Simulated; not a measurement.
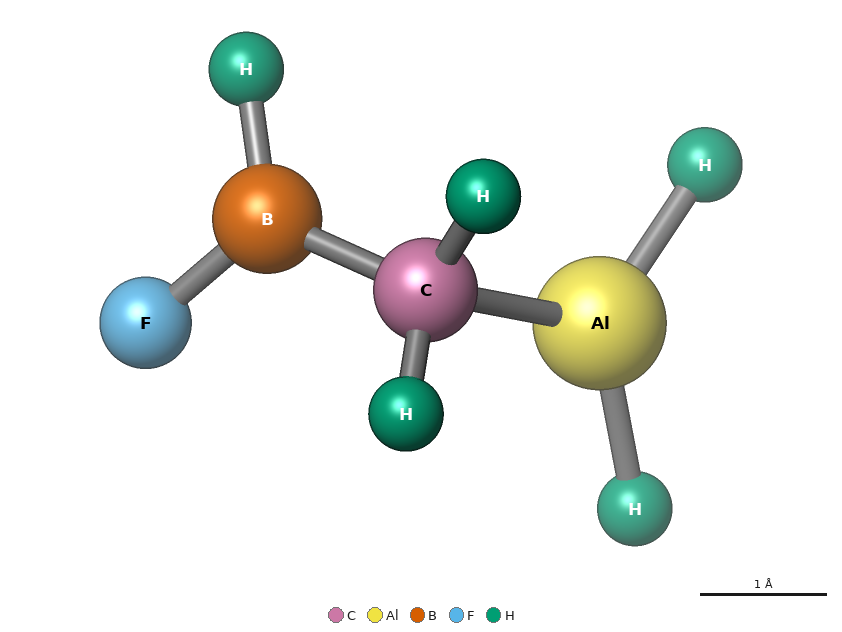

Depth is shown by fading: the farther an atom, the more it takes the colour of the background. Computed geometry: PBE-D4/def2-SVP optimisation. No frequency run is at hand to confirm it as a minimum. Masses are those of the most abundant isotopes; constants are for the rigid equilibrium geometry.

Classify the rotor and give the rotational constants (MHz).

Answer. An asymmetric top (C1): A = 13794, B = 2742, C = 2561 MHz. Ray's parameter κ is −0.97, close to the prolate limit.

A run of the calculation behind this (9 atoms in its input) took 38 s (wall time) on 2 threads of Intel Xeon 6975P-C. The host was shared, and the program was a development build.
